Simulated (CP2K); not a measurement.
# AlSnNH6O (SMILES [NH2][SnH2][AlH][OH]), step by step

Aim: a structure relaxation (GFN2-xTB), then a geometry optimisation, then a band of images between two shapes (GFN2-xTB) of AlSnNH6O. 

The results are computed with CP2K 2026.2.

3 further runs of the same task are left out: 1 that didn't finish, 2 set aside as unsound or not needed.

## (1) The system as given

AlSnNH6O: 10 atoms, total charge 0, spin state singlet. SMILES: `[NH2][SnH2][AlH][OH]`. Geometry: a GFN2-xTB relaxation, a rough one for these elements and not checked as a minimum. This is one conformer, not always the lowest. The run starts from this shape.

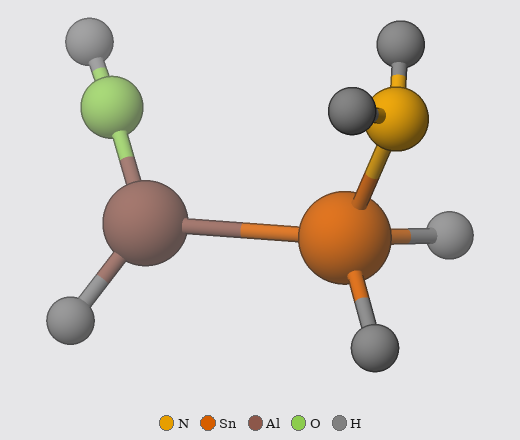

Viewed from a chosen angle; nitrogen amber, tin orange, aluminium brown, oxygen green, hydrogen grey.

## (2) A geometry optimisation at GFN2-xTB (run 1)

Input file molecule.xyz:

```xyz
10

N     -0.445770     2.075790    -0.595840
Sn     0.933300     0.582840    -0.342790
Al     0.157880    -1.636480     0.904940
O     -1.216580    -2.334930     0.362570
H     -0.831300     2.450090     0.260380
H     -1.233620     1.825860    -1.177830
H      2.190260     1.478270     0.359880
H      1.464630     0.440790    -1.951380
H      0.982800    -2.100500     2.110130
H     -2.001610    -2.781730     0.069940
```

Input file job.inp:

```
&GLOBAL
  PROJECT_NAME job
  RUN_TYPE GEO_OPT
  PRINT_LEVEL LOW
&END GLOBAL
&FORCE_EVAL
  METHOD Quickstep
  &DFT
    # Quickstep
    &QS
      METHOD XTB
      EPS_DEFAULT 1.0E-10
      &XTB
        GFN_TYPE TBLITE
        &TBLITE
          METHOD GFN2
        &END TBLITE
        CHECK_ATOMIC_CHARGES F
      &END XTB
    &END QS
    &POISSON
      PERIODIC NONE
      POISSON_SOLVER ANALYTIC
    &END POISSON
    &SCF
      SCF_GUESS ATOMIC
      EPS_SCF 1.0E-07
      MAX_SCF 150
      ADDED_MOS 8
      &DIAGONALIZATION
        ALGORITHM STANDARD
      &END DIAGONALIZATION
      &MIXING
        METHOD DIRECT_P_MIXING
        ALPHA 0.4
      &END MIXING
    &END SCF
    # extra output
    &PRINT
      &MOMENTS
        PERIODIC F
        REFERENCE COM
        MAX_MOMENT 1
      &END MOMENTS
      &MULLIKEN OFF
      &END MULLIKEN
      &HIRSHFELD OFF
      &END HIRSHFELD
    &END PRINT
  &END DFT
  # atoms, cell and kinds
  &SUBSYS
    &CELL
      ABC 16.2 17.2 16.1
      PERIODIC NONE
    &END CELL
    &TOPOLOGY
      COORD_FILE_NAME molecule.xyz
      COORD_FILE_FORMAT XYZ
      &CENTER_COORDINATES
      &END CENTER_COORDINATES
    &END TOPOLOGY
  &END SUBSYS
&END FORCE_EVAL
&MOTION
  &GEO_OPT
    OPTIMIZER BFGS
    MAX_ITER 100
    MAX_FORCE 4.5E-04
    RMS_FORCE 3.0E-04
  &END GEO_OPT
  # extra output
  &PRINT
    &TRAJECTORY
      &EACH
        GEO_OPT 1
      &END EACH
    &END TRAJECTORY
    &FORCES ON
      &EACH
        GEO_OPT 1
      &END EACH
    &END FORCES
    &RESTART OFF
    &END RESTART
    &RESTART_HISTORY OFF
    &END RESTART_HISTORY
  &END PRINT
&END MOTION
```

The run is started by

```bash
$ OMP_NUM_THREADS=1 cp2k.psmp -i job.inp -o job.out
```

The program printed:

```text
CP2K| version string:                                       CP2K version 2026.2
 CP2K| Input file name                                                   job.inp

 GLOBAL| Basis set file name                                           BASIS_SET
 GLOBAL| Potential file name                                           POTENTIAL
 GLOBAL| Coordinate file name                                       molecule.xyz
 GLOBAL| Method name                                                        CP2K
 GLOBAL| Project name                                                        job
 GLOBAL| Run type                                                        GEO_OPT
 GLOBAL| FFT library                                                       FFTW3
 GLOBAL| Diagonalization library                                       ScaLAPACK
 GLOBAL| Global print level                                                  LOW
 GLOBAL| Total number of message passing processes                             1
 GLOBAL| Number of threads for this process                                    1
 GLOBAL| CPU model name                          Intel(R) Xeon(R) Platinum 8488C

 GENERATE|  Preliminary Number of Bonds generated:                             0
 GENERATE|  Achieved consistency in connectivity generation.

                  #####   #####        #     #   #     #       #
                 #     # #     #      #    ##### #     #   # #####  ####
                 #     # #           #       #   ###   #       #   #    #
                 #     #  #####     #        #   #  #  #   #   #   ######
                 #   # #       #   #         #   #   # #   #   #   #
                 #    #  #     #  #          #   #  #  # # #   #    #   #
                  #### #  #####  #           #   ###   ##  #   #     ###

                                   GFN2-xTB
                                 Version 0.0

 TOTAL NUMBERS AND MAXIMUM NUMBERS

  Total number of            - Atomic kinds:                                   5
                             - Atoms:                                         10
                             - Shell sets:                                    16
                             - Shells:                                        16
                             - Primitive Cartesian functions:                 56
                             - Cartesian basis functions:                     34
                             - Spherical basis functions:                     32

  Maximum angular momentum of the orbital basis functions:                     2

 SCF PARAMETERS         Density guess:                                    ATOMIC
                        --------------------------------------------------------
                        max_scf:                                             150
                        max_scf_history:                                       0
                        max_diis:                                              4
                        --------------------------------------------------------
                        eps_scf:                                        1.00E-07
                        eps_scf_history:                                0.00E+00
                        eps_diis:                                       1.00E-01
                        eps_eigval:                                     1.00E-05
                        --------------------------------------------------------
                        level_shift [a.u.]:                             0.000000
                        added MOs                                        20    0
                        --------------------------------------------------------
                        Mixing method:                           DIRECT_P_MIXING
                        --------------------------------------------------------
                        Smear method:                                FERMI_DIRAC
                        Electronic temperature [K]:                        300.0
                        Electronic temperature [a.u.]:                  9.50E-04
                        Accuracy threshold:                             1.00E-06
                        --------------------------------------------------------
                        No outer SCF

 BFGS| Use rational function optimization for step estimation:                NO
 BFGS| Use model Hessian for initial guess:                                  YES
 BFGS| Restart Hessian:                                                       NO
 BFGS| Trust radius:                                                       0.472

 *******************************************************************************
 ***                     STARTING GEOMETRY OPTIMIZATION                      ***
 ***                                   BFGS                                  ***
 *******************************************************************************

 Extrapolation method: initial_guess

 Number of electrons:                                                         24
 Number of occupied orbitals:                                                 12
 Number of molecular orbitals:                                                32

 Number of orbital functions:                                                 32
 Number of independent orbital functions:                                     32

 SCF WAVEFUNCTION OPTIMIZATION

  Step     Update method      Time    Convergence         Total energy    Change
[... 28 lines left out ...]
  Core Hamiltonian energy:                                    -13.41362317880257
[... 1 line left out ...]
  Electrostatic energy:                                         0.06685056674856
[... 1 line left out ...]
  Non-self consistent dispersion energy:                        0.00001202869427
[... 2 lines left out ...]
  Fermi energy:                                                -0.28895325233917
[... 2 lines left out ...]
  Total energy (extrapolated to T->0):                        -13.25735301268134
[... 2 lines left out ...]
 TB_DIPOLE| Ref. Point [Bohr]      16.06348348      16.75293564      14.86315953
[... 1 line left out ...]
 TB_DIPOLE| Moment [Debye]         -1.75057192      -2.41378736       0.36385735
[... 7 lines left out ...]
 OPT| Total energy [hartree]                                      -13.2573530127
[... 35 lines left out ...]
  *** SCF run converged in    13 steps ***
[... 2 lines left out ...]
  Repulsive potential energy:                                   0.09457597816079
[... 1 line left out ...]
  Self-consistent dispersion energy:                           -0.00513824755836
[... 2 lines left out ...]
  Electronic entropic energy:                                  -0.00000000000000
[... 2 lines left out ...]
  Total energy:                                               -13.25735641257031
[... 2 lines left out ...]
 TB_DIPOLE| Dipole type                                             non-periodic
[... 1 line left out ...]
 TB_DIPOLE| Moment [a.u.]          -0.69111892      -0.94895419       0.14458987
[... 1 line left out ...]
 TB_DIPOLE| Derivative [a.u.]       0.00000000       0.00000000       0.00000000
[... 16 lines left out ...]
 OPT| Convergence limit for maximum step size                       0.0030000000
[... 3 lines left out ...]
 OPT| Convergence limit for RMS step size                           0.0015000000
[... 3 lines left out ...]
 OPT| Convergence limit for maximum gradient                        0.0004500000
[... 3 lines left out ...]
 OPT| Convergence limit for RMS gradient                            0.0003000000
[... 19 lines left out ...]
  Step     Update method      Time    Convergence         Total energy    Change
[... 16 lines left out ...]
  Core Hamiltonian energy:                                    -13.41378253704645
[... 1 line left out ...]
  Electrostatic energy:                                         0.06693011116935
[... 1 line left out ...]
  Non-self consistent dispersion energy:                        0.00001201493689
[... 2 lines left out ...]
  Fermi energy:                                                -0.28894373795152

  Total energy:                                               -13.25735766599711
  Total energy (extrapolated to T->0):                        -13.25735766599711

 TB_DIPOLE| Dipole type                                             non-periodic
 TB_DIPOLE| Ref. Point [Bohr]      16.06132981      16.75119180      14.86413310
 TB_DIPOLE| Moment [a.u.]          -0.69235795      -0.94829834       0.14576795
 TB_DIPOLE| Moment [Debye]         -1.75979821      -2.41033373       0.37050513
 TB_DIPOLE| Derivative [a.u.]       0.00000000       0.00000000       0.00000000

 ENERGY| Total FORCE_EVAL ( QS ) energy [hartree]            -13.257357665997105

 OPT| **************************************************************************
 OPT| Step number                                                              2
 OPT| Optimization method                                                   BFGS
 OPT| Total energy [hartree]                                      -13.2573576660
 OPT| Effective energy change [hartree]                            -0.0000012534
 OPT| Predicted energy change [hartree]                            -0.0000008946
 OPT| Scaling factor                                                0.0000000000
 OPT| Step size                                                     0.0027095320
 OPT| Trust radius                                                  0.4724315332
 OPT| Decrease in energy                                                     YES
 OPT| Used time [s]                                                        0.029
 OPT|
 OPT| Maximum step size                                             0.0027095320
 OPT| Convergence limit for maximum step size                       0.0030000000
 OPT| Maximum step size is converged                                         YES
 OPT|
 OPT| RMS step size                                                 0.0009672820
 OPT| Convergence limit for RMS step size                           0.0015000000
 OPT| RMS step size is converged                                             YES
 OPT|
 OPT| Maximum gradient                                              0.0001048366
 OPT| Convergence limit for maximum gradient                        0.0004500000
 OPT| Maximum gradient is converged                                          YES
 OPT|
 OPT| RMS gradient                                                  0.0000467254
 OPT| Convergence limit for RMS gradient                            0.0003000000
 OPT| RMS gradient is converged                                              YES
 OPT| **************************************************************************
 OPT| Estimated peak process memory after this step [MiB]                    190

 *******************************************************************************
 ***                    GEOMETRY OPTIMIZATION COMPLETED                      ***
 *******************************************************************************

 write_final_structure: Optimization converged, writing XYZ file gladly:
  job-FINAL-1_2.xyz

 write_final_structure: Optimization converged, writing CIF file gladly:
  job-FINAL-1_2.cif

 write_final_structure: Done!

                    Reevaluating energy at the minimum

 Extrapolation method: ASPC

 Number of electrons:                                                         24
 Number of occupied orbitals:                                                 12
 Number of molecular orbitals:                                                32

 Number of orbital functions:                                                 32
 Number of independent orbital functions:                                     32

 SCF WAVEFUNCTION OPTIMIZATION

  Step     Update method      Time    Convergence         Total energy    Change
  ------------------------------------------------------------------------------
     1 TBLite/Diag 0.40E+00    0.0     0.00000007       -13.2573576660 -1.33E+01

  *** SCF run converged in     1 steps ***

  Core Hamiltonian energy:                                    -13.41378251918264
  Repulsive potential energy:                                   0.09462064472742
  Electrostatic energy:                                         0.06693009321862
  Self-consistent dispersion energy:                           -0.00513789969739
  Non-self consistent dispersion energy:                        0.00001201493689
  Correction for halogen bonding:                               0.00000000000000
  Electronic entropic energy:                                  -0.00000000000000
  Fermi energy:                                                -0.28894374291560

  Total energy:                                               -13.25735766599710
  Total energy (extrapolated to T->0):                        -13.25735766599710

 TB_DIPOLE| Dipole type                                             non-periodic
 TB_DIPOLE| Ref. Point [Bohr]      16.06132981      16.75119180      14.86413310
 TB_DIPOLE| Moment [a.u.]          -0.69235782      -0.94829776       0.14576759
 TB_DIPOLE| Moment [Debye]         -1.75979787      -2.41033224       0.37050423
 TB_DIPOLE| Derivative [a.u.]       0.00000000       0.00000000       0.00000000

 ENERGY| Total FORCE_EVAL ( QS ) energy [hartree]            -13.257357665997104

 MEMORY| Estimated peak process memory [MiB]                                 191

 -------------------------------------------------------------------------------
 -                                                                             -
 -                                T I M I N G                                  -
 -                                                                             -
 -------------------------------------------------------------------------------
 SUBROUTINE                       CALLS  ASD         SELF TIME        TOTAL TIME
                                MAXIMUM       AVERAGE  MAXIMUM  AVERAGE  MAXIMUM
 CP2K                                 1  1.0    0.003    0.003    0.131    0.131
 cp_geo_opt                           1  2.0    0.000    0.000    0.122    0.122
 geoopt_bfgs                          1  3.0    0.001    0.001    0.122    0.122
 cp_eval_at                           4  4.0    0.000    0.000    0.118    0.118
 qs_forces                            3  5.0    0.000    0.000    0.111    0.111
 qs_energies                          4  5.8    0.000    0.000    0.109    0.109
 scf_env_do_scf                       4  6.8    0.000    0.000    0.093    0.093
 scf_env_do_scf_inner_loop           50  8.0    0.009    0.009    0.093    0.093
 qs_scf_new_mos                      50  9.0    0.000    0.000    0.065    0.065
 cp_dbcsr_plus_fm_fm_t               57 10.9    0.000    0.000    0.035    0.035
 calculate_dm_sparse                 54 10.0    0.000    0.000    0.033    0.033
 dbcsr_multiply_generic              63 11.9    0.002    0.002    0.028    0.028
 copy_dbcsr_to_fm                   107 10.4    0.001    0.001    0.017    0.017
 rebuild_ks_matrix                   53  9.8    0.000    0.000    0.015    0.015
 build_tblite_ks_matrix              53 10.8    0.014    0.014    0.015    0.015
 -------------------------------------------------------------------------------

 -------------------------------------------------------------------------------
```

Wall time 0.97 s (1 thread of Intel Xeon Platinum 8488C (Sapphire Rapids), shared host); peak memory 0.19 GiB.

Step by step:

| step | energy from the first frame kept (eV) | largest force (eV/Å) |
| --- | --- | --- |
| 1 | 0.0000 | 0.0146 |
| 2 | 0.0000 | 0.0077 |
| 3 | 0.0000 | 0.0077 |

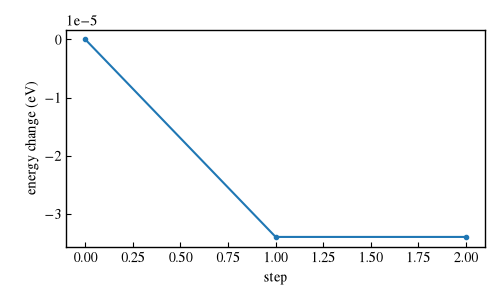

Energy along the run.

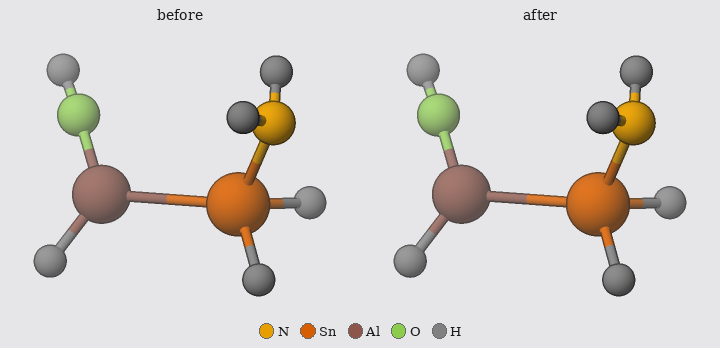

Before and after, at one scale.

After the run. Bond lengths: N1–Sn2 2.048 Å, Sn2–Al3 2.659 Å, Al3–O4 1.634 Å, N1–H5 1.011 Å, N1–H6 1.011 Å, Sn2–H7 1.696 Å, Sn2–H8 1.701 Å, Al3–H9 1.532 Å, O4–H10 0.949 Å. Some angles: N1–Sn2–Al3 118.0°, Sn2–Al3–O4 116.5°, N1–Sn2–H7 99.4°, N1–Sn2–H8 98.8°, Al3–Sn2–H7 117.5°, Al3–Sn2–H8 117.9°, Sn2–N1–H5 114.9°, Sn2–N1–H6 114.5°, Sn2–Al3–H9 117.7°, O4–Al3–H9 125.7°.

[end of part 1 of 2]
